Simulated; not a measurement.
# Density-of-states calculation, with input and output: GdNi (part 1 of 2)

- system: GdNi (4 atoms in the cell)
- method: DFT PBE+U by linear response, scalar-relativistic, plane waves, PAW, spin-polarised

It belongs to a series of runs on one base structure; here: U by linear-response. Figures and captions count atoms from 1; the log counts them from 0 in places.

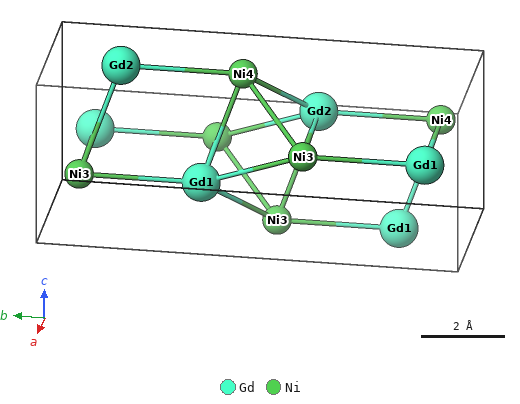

The structure (ball-and-stick view of the cell 2 times as large as that of the calculation, set on its symmetry axes, seen at an oblique angle; atoms are numbered from 1 in the order of the input). An atom can appear more than once, as a periodic image. Near neighbours in the periodic cell (some may lie outside the picture): Gd has 7 Ni at 2.89 to 3.00 Å; Ni has 7 Gd at 2.89 to 3.00 Å and 2 Ni at 2.56 Å.

Input file:
```yaml
crystal:
  lattice:
    - [1.8918222677, -5.1848051649, 0.0]
    - [1.8918222677, 5.1848051649, 0.0]
    - [0.0, 0.0, 4.203439239]
  atoms:
    - { symbol: Gd, position: [0.8604710171, 0.1395289829, 0.25], spin: 7.0 }
    - { symbol: Gd, position: [0.1395289829, 0.8604710171, 0.75], spin: 7.0 }
    - { symbol: Ni, position: [0.5708918314, 0.4291081686, 0.25], spin: -0.8 }
    - { symbol: Ni, position: [0.4291081686, 0.5708918314, 0.75], spin: -0.8 }
basis:
  ecutwfc: 420
  ecutrho_ratio: 4
kpoints:
  mp_grid: { grid: [8, 8, 6] }
hamiltonian:
  xc: pbe
  hubbard:
    sites: [{ species: Gd, l: f, u_eff: linear-response }]
    lr: { qmesh: [2, 2, 2] }
scf:
  occupations: { method: gaussian, width: 0.05 }
output:
  forces: true
  stress: true
  eigenvalues: true
  populations: true
  hubbard: { sites: [{ species: Gd, l: f }] }
  dos: { projected: true, de: 0.02 }
  write_density: true
  write_potential: true
  elf: true
  volumetric_format: npy
magnetization:
  spin_polarized: true
```

Command:
```bash
dft run input.yaml --threads 4 --pin off --max-ram 6144MiB --backend cpu --events-out ev --progress --plain --runs-dir out
```

What the program printed:
```
Warning: output.stress: scf.convergence.dr2_threshold = 1e-7 eV (the SCF's general default) is looser than the 4e-10 eV advised for a printed stress (1e-10 eV for each atom of the cell: 4). What an SCF threshold leaves in a stress goes as its square root, and in the free energy as the threshold itself, and one threshold admits the most on a small cell: of the crystals measured, under no hybrid functional and no lock of the moments, on runs that ended without the residual-converged pass, on stresses that held no estimate of that error, the worst erred by over 100 MPa in a component at 1e-7 eV an atom and by under 5 at 1e-10. Set scf.convergence.dr2_threshold to 4e-10 eV or tighter. The threshold is an SCF's pass mark: one that does not reach it within its budget of iterations ends unconverged, or closes short of it on a stop that the run arms, and scf.convergence.dr2_threshold's page says what that costs each kind of run
Gd: projections on atomic orbitals take those of the free atom [Kr 4d10] 4f7 5s2 5p6 5d1 6s2, of charge +0.00 (hamiltonian.pseudopotentials.projection_atoms); the dataset's partial waves leave at most 2.5e-4 of an orbital's norm unspanned inside its sphere
Ni: projections on atomic orbitals take those of the free atom [Ne] 3s2 3p6 3d8 4s2, of charge +0.00 (hamiltonian.pseudopotentials.projection_atoms); the dataset's partial waves leave at most 1.6e-6 of an orbital's norm unspanned inside its sphere
Engine: dft, aarch64-unknown-linux-gnu
Pseudopotentials: kind: paw
Pseudopotential: Gd, paw, valence charge 18, recommended cutoff 420 eV (normal), Gd.paw
Pseudopotential: Ni, paw, valence charge 18, recommended cutoff 420 eV (normal), Ni.paw
Functional definition: PBE
  parameter kappa = 0.804
  parameter beta = 0.06672455060314922
  exchange = pbe_x(kappa = kappa, mu = beta*pi^2/3)
  correlation = pbe_c(beta = beta)
davidson cushion auto → off  (block headroom 10 ≥ Hubbard manifold empty extent 7; pin scf.eigensolver.cushion to override)
LR-U cycle 1: input U_eff = [0.000, 0.000] eV
Crystal: 4 atoms, lattice volume = 82.461 Å³
Basis set: ecut = 420 eV, 1625 PW (Γ), exchange–correlation on 80×80×60 points (8 copies of the dense FFT grid, shifted against one another)
Bands: 53, of which v1, the nominal top of the filled ones, is band 36 counted from 1 (35 counted from 0)
Symmetry: 8 space group operations
Space group: Cmcm (ITA 63), of the structure as read, at distance tolerance 4.4e-5 Å
Magnetic group: BNS 63.457 (UNI 555), of the structure as read, at distance tolerance 4.4e-5 Å
k-points: 84 of 384
Non-local potential: Gd, projectors of the file, l = 0: 3, l = 1: 2, l = 2: 2, l = 3: 3
Non-local potential: Ni, projectors of the file, l = 0: 3, l = 1: 2, l = 2: 3, l = 3: 1
PAW form: soft (Blöchl's): semilocal exchange-correlation on the pseudo side does not see the compensation charge
PAW one-centre angular grid: Gd, 590 points (default); XC on 64 Gauss nodes
PAW one-centre angular grid: Ni, 590 points (default); XC on 64 Gauss nodes
Initial density: superposition of atomic densities (chi_scale 0.1, normalization cell)
Starting moments: Σ|m| = 15.6 μB on 4 of 4 sites
Initial wavefunctions: pseudopotential atomic-orbital guess
Functional: x = pbe(κ = 0.804, μ = 0.2195149727645171), c = pbe(β = 0.06672455060314922)
iter 1 solved again at ethr=4.87e-2 eV; its pass at ethr=1.00e-1 eV (dr2=3.50e1 eV) is discarded
SCF iter   1: F=—  HF=-30344.422136 eV  |F-HF|=—  |Δ(HF+E_count)|=         —  Δρ=2.72e-1 (↑2.36e-1 ↓2.72e-1)  dr2=3.55e1  dr2_m=4.18e1  M=14.931 μB ∫|m|=15.431 μB  β_m=0.30  ethr=4.87e-2  ⟨swp⟩=2.0  Hψ=39961  notcnv=0
preconditioner: auto → Kerker (q_TF=auto, 2.667 Å⁻¹)  [metal: Δε(μ)=0.019 eV  Ē_g=9.616 eV  σ=0.050 eV  W_gap=0.21  n_scr=26 (ndim 8)  ℏωp=29.5 eV  f_vac=0.000  D(μ)=1.88/eV (n_scr^D=12)]
spin=Collinear: Kerker preconditioning applied to the charge; magnetization (m = ρ↑ − ρ↓) channel mixes plain (no charge-response kernel on spin).
iter 2 solved again at ethr=4.85e-3 eV; its pass at ethr=4.87e-2 eV (dr2=3.49e0 eV) is discarded
SCF iter   2: F=—  HF=-30343.945894 eV  |F-HF|=—  |Δ(HF+E_count)|=   4.76e-1  Δρ=1.83e-1 (↑1.67e-1 ↓1.83e-1)  dr2=3.89e0  dr2_m=2.15e1  M=14.582 μB ∫|m|=15.801 μB  β_m=0.30  ethr=4.85e-3  ⟨swp⟩=3.1  Hψ=37640  notcnv=0  defer=19
eigensolver tolerance schedule calibrated: the retry pair's looser diagonalisation under-reported the residual by θ = 0.10 (0.10/decade); ethr = c·dr2/N_el runs at the constant in force after the calibration composes with the one it found (an armed cap, an earlier calibration), c = 9.6e-2
SCF iter   3: F=—  HF=-30344.827160 eV  |F-HF|=—  |Δ(HF+E_count)|=   8.81e-1  Δρ=1.37e-1 (↑1.25e-1 ↓1.37e-1)  dr2=5.75e0  dr2_m=1.23e1  M=14.817 μB ∫|m|=15.531 μB  β_m=0.30  ethr=4.85e-3  ⟨swp⟩=3.2  Hψ=19840  notcnv=0  defer=25
SCF iter   4: F=—  HF=-30344.804824 eV  |F-HF|=—  |Δ(HF+E_count)|=   2.23e-2  Δρ=9.16e-2 (↑9.16e-2 ↓9.06e-2)  dr2=2.12e0  dr2_m=5.50e0  M=14.540 μB ∫|m|=15.487 μB  β_m=0.30  ethr=4.85e-3  ⟨swp⟩=4.0  Hψ=20037  notcnv=0  defer=27
SCF iter   5: F=—  HF=-30345.077356 eV  |F-HF|=—  |Δ(HF+E_count)|=   2.73e-1  Δρ=6.70e-2 (↑6.59e-2 ↓6.70e-2)  dr2=3.46e-2  dr2_m=3.33e0  M=14.662 μB ∫|m|=15.438 μB  β_m=0.30  ethr=2.83e-3  ⟨swp⟩=3.0  Hψ=19923  notcnv=0  defer=6
SCF iter   6: F=—  HF=-30345.624544 eV  |F-HF|=—  |Δ(HF+E_count)|=   5.47e-1  Δρ=6.21e-2 (↑6.21e-2 ↓5.29e-2)  dr2=7.21e0  dr2_m=9.68e-1  M=14.150 μB ∫|m|=14.951 μB  β_m=0.30  ethr=4.62e-5  ⟨swp⟩=4.5  Hψ=31665  notcnv=0  defer=6
SCF iter   7: F=—  HF=-30345.583238 eV  |F-HF|=—  |Δ(HF+E_count)|=   4.13e-2  Δρ=5.04e-2 (↑5.04e-2 ↓5.00e-2)  dr2=2.70e0  dr2_m=1.31e0  M=14.683 μB ∫|m|=15.185 μB  β_m=0.30  ethr=4.62e-5  ⟨swp⟩=5.0  Hψ=33619  notcnv=0
SCF iter   8: F=—  HF=-30345.439222 eV  |F-HF|=—  |Δ(HF+E_count)|=   1.44e-1  Δρ=2.92e-2 (↑2.69e-2 ↓2.92e-2)  dr2=4.19e-2  dr2_m=5.83e-1  M=14.585 μB ∫|m|=15.128 μB  β_m=0.30  ethr=4.62e-5  ⟨swp⟩=4.2  Hψ=29573  notcnv=0  defer=2
SCF iter   9: F=—  HF=-30345.481424 eV  |F-HF|=—  |Δ(HF+E_count)|=   4.22e-2  Δρ=2.16e-2 (↑2.16e-2 ↓2.13e-2)  dr2=1.15e-1  dr2_m=3.18e-1  M=14.575 μB ∫|m|=15.056 μB  β_m=0.30  ethr=4.62e-5  ⟨swp⟩=2.5  Hψ=18485  notcnv=0
Mixer restart at iter 9: flushing history
spin-set hold released at iteration 9 (site moments contracting): the magnetisation degrees of freedom join the quasi-Newton model from the next iteration; the mixer history was flushed
SCF iter  10: F=—  HF=-30345.505438 eV  |F-HF|=—  |Δ(HF+E_count)|=   2.40e-2  Δρ=1.60e-2 (↑1.32e-2 ↓1.60e-2)  dr2=1.88e-2  dr2_m=1.56e-1  M=14.542 μB ∫|m|=14.993 μB  β_m=0.54  ethr=4.62e-5  ⟨swp⟩=3.1  Hψ=21079  notcnv=0  defer=3
SCF iter  11: F=—  HF=-30345.609251 eV  |F-HF|=—  |Δ(HF+E_count)|=   1.04e-1  Δρ=2.60e-2 (↑2.60e-2 ↓1.87e-2)  dr2=1.15e0  dr2_m=5.58e-2  M=14.576 μB ∫|m|=14.898 μB  β_m=0.32  ethr=2.51e-5  ⟨swp⟩=4.4  Hψ=26803  notcnv=0  recentre
SCF iter  12: F=—  HF=-30345.527316 eV  |F-HF|=—  |Δ(HF+E_count)|=   8.19e-2  Δρ=6.60e-3 (↑4.71e-3 ↓6.60e-3)  dr2=3.26e-3  dr2_m=2.40e-2  M=14.531 μB ∫|m|=14.875 μB  β_m=0.48  ethr=2.51e-5  ⟨swp⟩=4.1  Hψ=24427  notcnv=0  defer=2
SCF iter  13: F=—  HF=-30345.531675 eV  |F-HF|=—  |Δ(HF+E_count)|=   4.36e-3  Δρ=2.02e-3 (↑1.59e-3 ↓2.02e-3)  dr2=1.54e-4  dr2_m=2.44e-3  M=14.500 μB ∫|m|=14.761 μB  β_m=0.73  ethr=4.36e-6  ⟨swp⟩=3.8  Hψ=21153  notcnv=0  defer=9
SCF iter  14: F=—  HF=-30345.533259 eV  |F-HF|=—  |Δ(HF+E_count)|=   1.58e-3  Δρ=2.08e-3 (↑8.85e-4 ↓2.08e-3)  dr2=6.50e-3  dr2_m=2.87e-4  M=14.471 μB ∫|m|=14.666 μB  β_m=0.73  ethr=2.05e-7  ⟨swp⟩=4.7  Hψ=25947  notcnv=0  defer=1
SCF iter  15: F=—  HF=-30345.532979 eV  |F-HF|=—  |Δ(HF+E_count)|=   2.80e-4  Δρ=6.87e-4 (↑6.87e-4 ↓4.08e-4)  dr2=6.63e-4  dr2_m=1.81e-5  M=14.463 μB ∫|m|=14.634 μB  β_m=0.87  ethr=2.05e-7  ⟨swp⟩=4.8  Hψ=22878  notcnv=0
SCF iter  16: F=—  HF=-30345.532984 eV  |F-HF|=—  |Δ(HF+E_count)|=   5.34e-6  Δρ=5.93e-4 (↑5.93e-4 ↓4.47e-4)  dr2=6.71e-4  dr2_m=7.04e-6  M=14.464 μB ∫|m|=14.635 μB  β_m=0.80  ethr=2.05e-7  ⟨swp⟩=3.0  Hψ=15668  notcnv=0
SCF iter  17: F=—  HF=-30345.532936 eV  |F-HF|=—  |Δ(HF+E_count)|=   4.85e-5  Δρ=5.72e-5 (↑2.19e-5 ↓5.72e-5)  dr2=4.79e-6  dr2_m=3.43e-7  M=14.463 μB ∫|m|=14.632 μB  β_m=0.90  ethr=2.05e-7  ⟨swp⟩=3.4  Hψ=16943  notcnv=0
SCF iter  18: F=—  HF=-30345.532937 eV  |F-HF|=—  |Δ(HF+E_count)|=   1.04e-6  Δρ=1.19e-5 (↑8.10e-6 ↓1.19e-5)  dr2=7.85e-8  dr2_m=4.53e-8  M=14.463 μB ∫|m|=14.630 μB  β_m=0.95  ethr=6.41e-9  ⟨swp⟩=4.4  Hψ=20105  notcnv=0
SCF iter  19: F=—  HF=-30345.532937 eV  |F-HF|=—  |Δ(HF+E_count)|=   9.82e-8  Δρ=1.60e-5 (↑1.32e-5 ↓1.60e-5)  dr2=5.99e-7  dr2_m=3.17e-9  M=14.463 μB ∫|m|=14.631 μB  β_m=0.97  ethr=1.05e-10  ⟨swp⟩=4.5  Hψ=24682  notcnv=0
SCF iter  20: F=—  HF=-30345.532937 eV  |F-HF|=—  |Δ(HF+E_count)|=   4.03e-8  Δρ=3.22e-6 (↑3.22e-6 ↓3.05e-6)  dr2=2.70e-8  dr2_m=2.28e-10  M=14.463 μB ∫|m|=14.631 μB  β_m=0.98  ethr=1.05e-10  ⟨swp⟩=2.7  Hψ=15677  notcnv=0
SCF iter  21: F=—  HF=-30345.532937 eV  |F-HF|=—  |Δ(HF+E_count)|=  8.95e-10  Δρ=4.55e-7 (↑4.55e-7 ↓3.78e-7)  dr2=3.26e-10  dr2_m=1.99e-11  M=14.463 μB ∫|m|=14.631 μB  β_m=0.91  ethr=3.61e-11  ⟨swp⟩=2.7  Hψ=15168  notcnv=0
SCF iter  22: F=—  HF=-30345.532937 eV  |F-HF|=—  |Δ(HF+E_count)|=  4.87e-10  Δρ=7.73e-7 (↑7.73e-7 ↓7.25e-7)  dr2=1.42e-9  dr2_m=7.75e-12  M=14.463 μB ∫|m|=14.631 μB  β_m=0.91  ethr=2.72e-12 (applied; sched 1.00e-12)  ⟨swp⟩=4.5  Hψ=20985  notcnv=0
SCF iter  23: F=—  HF=-30345.532937 eV  |F-HF|=—  |Δ(HF+E_count)|=  1.31e-10  Δρ=3.08e-7 (↑2.57e-7 ↓3.08e-7)  dr2=2.34e-10  dr2_m=1.69e-12  M=14.463 μB ∫|m|=14.631 μB  β_m=0.94  ethr=2.19e-12 (applied; sched 1.00e-12)  ⟨swp⟩=2.5  Hψ=16150  notcnv=0
SCF iter  24: F=—  HF=-30345.532937 eV  |F-HF|=—  |Δ(HF+E_count)|=  1.82e-11  Δρ=3.81e-7 (↑3.67e-7 ↓3.81e-7)  dr2=3.71e-10  dr2_m=1.12e-12  M=14.463 μB ∫|m|=14.631 μB  β_m=0.74  ethr=1.92e-12 (applied; sched 1.00e-12)  ⟨swp⟩=2.0  Hψ=14982  notcnv=0
SCF iter  25: F=—  HF=-30345.532937 eV  |F-HF|=—  |Δ(HF+E_count)|=  3.27e-11  Δρ=8.65e-8 (↑8.10e-8 ↓8.65e-8)  dr2=2.06e-11  dr2_m=5.08e-14  M=14.463 μB ∫|m|=14.631 μB  β_m=0.83  ethr=1.92e-12 (applied; sched 1.00e-12)  ⟨swp⟩=2.0  Hψ=14982  notcnv=0
SCF iter  26: F=-30345.532937 eV  HF=-30345.532937 eV  |F-HF|=7.28e-12  |Δ(HF+E_count)|=  7.28e-12  Δρ=6.38e-8 (↑6.38e-8 ↓5.35e-8)  dr2=8.98e-12  dr2_m=3.51e-14  M=14.463 μB ∫|m|=14.631 μB  ethr=1.92e-12 (applied; sched 1.00e-12)  ⟨swp⟩=2.0  Hψ=14982  notcnv=0
SCF 1 converged in 26 iterations: F = -30345.532937 eV  dr2 = 8.98e-12
  greatest PAW one-centre occupation: 1.001 electrons in one spin orbital (limit 2), on the Ni atom at site 3 (counted from 0), in its partial waves of l = 1
LR-U reference ψ shed before the perturbed-orbit SCFs — 0.21 GiB of wavefunction and exchange-operator storage released
NSCF: frozen V_eff on 84 k-points
NSCF: frozen V_eff on 272 k-points
DFPT response loops at q = (0, -0.5, 0) (fractional): preconditioner auto → Kerker (q_TF=auto, 2.667 Å⁻¹) (partly filled bands, converged f_vac=0.000); β = 1.00, the filter's whole step (`scf.mixing.beta` (0.30) is not read by the response loops under this deck's `scf.mixing.preconditioner`; to damp them name `kerker` or `kerker_dos`, under which they read `scf.mixing.beta`, and type it under 1.00, their step now; both keys bind the ground state too); Broyden in place of MSR1
NSCF: frozen V_eff on 272 k-points
DFPT response loops at q = (0, -0.5, -0.5) (fractional): mixed as the last ones told, above
NSCF: frozen V_eff on 84 k-points
DFPT response loops at q = (0, 0, 0) (fractional): mixed as the last ones told, above
NSCF: frozen V_eff on 168 k-points
DFPT response loops at q = (0, 0, -0.5) (fractional): mixed as the last ones told, above
NSCF: frozen V_eff on 168 k-points
DFPT response loops at q = (-0.5, -0.5, 0) (fractional): mixed as the last ones told, above
NSCF: frozen V_eff on 168 k-points
DFPT response loops at q = (-0.5, -0.5, -0.5) (fractional): mixed as the last ones told, above
LR-U cycle 1: largest |computed − input| of the U and V asked for = 4.9077 eV
LR-U result after 1 cycle(s), on the 2×2×2 q mesh at shift [0, 0, 0]:
  orbit [0, 1]: n₀ = 7.1074, χ₀ = -0.1353 eV⁻¹, χ = -0.0813 eV⁻¹, U = 4.908 eV (written back: yes)
  q = [0.0000, 0.0000, 0.0000], weight 0.1250: sites [0] shifted on 84 pairs of k-points with 53 bands, 10 passes, the loops' stops and last bands leave some 2.3e-5 eV⁻¹ in χ
  q = [0.0000, 0.0000, -0.5000], weight 0.1250: sites [0] shifted on 84 pairs of k-points with 53 bands, 9 passes, the loops' stops and last bands leave some 1.7e-5 eV⁻¹ in χ
  q = [0.0000, -0.5000, 0.0000], weight 0.2500: sites [0] shifted on 136 pairs of k-points with 53 bands, 9 passes, the loops' stops and last bands leave some 2.4e-5 eV⁻¹ in χ
  q = [0.0000, -0.5000, -0.5000], weight 0.2500: sites [0] shifted on 136 pairs of k-points with 53 bands, 8 passes, the loops' stops and last bands leave some 2.1e-5 eV⁻¹ in χ
  q = [-0.5000, -0.5000, 0.0000], weight 0.1250: sites [0] shifted on 84 pairs of k-points with 53 bands, 10 passes, the loops' stops and last bands leave some 2.3e-5 eV⁻¹ in χ
  q = [-0.5000, -0.5000, -0.5000], weight 0.1250: sites [0] shifted on 84 pairs of k-points with 53 bands, 7 passes, the loops' stops and last bands leave some 2.0e-5 eV⁻¹ in χ
```

The run behind this (4 atoms in its input) took 8.5 min (wall time) on 4 threads of Arm Neoverse V1. The host was shared, and the program was a development build.
